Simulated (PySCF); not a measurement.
Run report: C₂H₆S (charge +1), single-point calculation

System: C₂H₆S, charge +1, multiplicity 2.
Method: BLYP/cc-pVDZ, UKS (PySCF 2.14.0).

The geometry is that of the parent species in another charge or spin state. The geometry comes from this level: PBE0-D4/def2-TZVP.

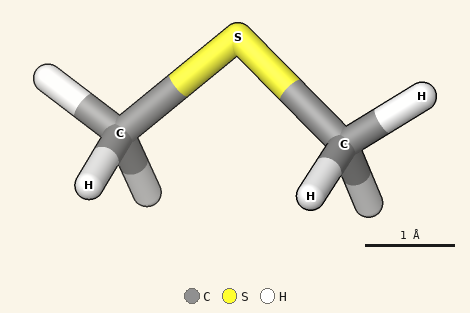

Fig. 1: The input geometry (stick view, seen at a tilt). Bond lengths as drawn: C–H 1.09 Å and C–S 1.80 Å.

Key numbers

```json
{"quantity": "outcome", "value": "converged"}
{"quantity": "total energy", "value": "−477.637786 hartree"}
{"quantity": "basis functions", "value": "76"}
{"quantity": "⟨S²⟩", "value": "0.752"}
{"quantity": "hardware", "value": "1 thread of Arm Neoverse V1, 24 GiB of memory available, shared host"}
{"quantity": "wall time", "value": "28 s"}
{"quantity": "peak memory", "value": "0.4 GiB"}
```

Remarks

Further notes kept with the run: dipole of an ion depends on the origin.

Input file (job.py)
```python
from pyscf import gto, dft

system = gto.M(
    atom='''
C   -0.474900   1.046900  -0.732500
S    0.826500  -0.185400  -0.836000
C    0.522600  -1.063400   0.700100
H   -1.461300   0.579200  -0.706700
H   -0.404700   1.666000  -1.627400
H   -0.347400   1.684100   0.145100
H   -0.474300  -1.508800   0.710500
H    1.262800  -1.861300   0.767400
H    0.639300  -0.403800   1.562500
''',
    spin=1,
    verbose=3,
    max_memory=1860,
    basis='cc-pvdz',
    charge=1,
)

mf = dft.UKS(system, xc='blyp')
mf.grids.level = 5
mf.conv_tol = 1e-10
mf.kernel()
if not mf.converged:
    mf = mf.newton().run(mf.mo_coeff, mf.mo_occ)

e_tot = mf.e_tot
print('Final energy', e_tot)
```

Launch command:
```bash
OMP_NUM_THREADS=1 python job.py
```

The program's output
```
WARN: HOMO -0.247192644427021 >= LUMO -0.247192644427021

converged SCF energy = -477.637785584519  <S^2> = 0.75232091  2S+1 = 2.0023196
Final energy -477.6377855845192
```
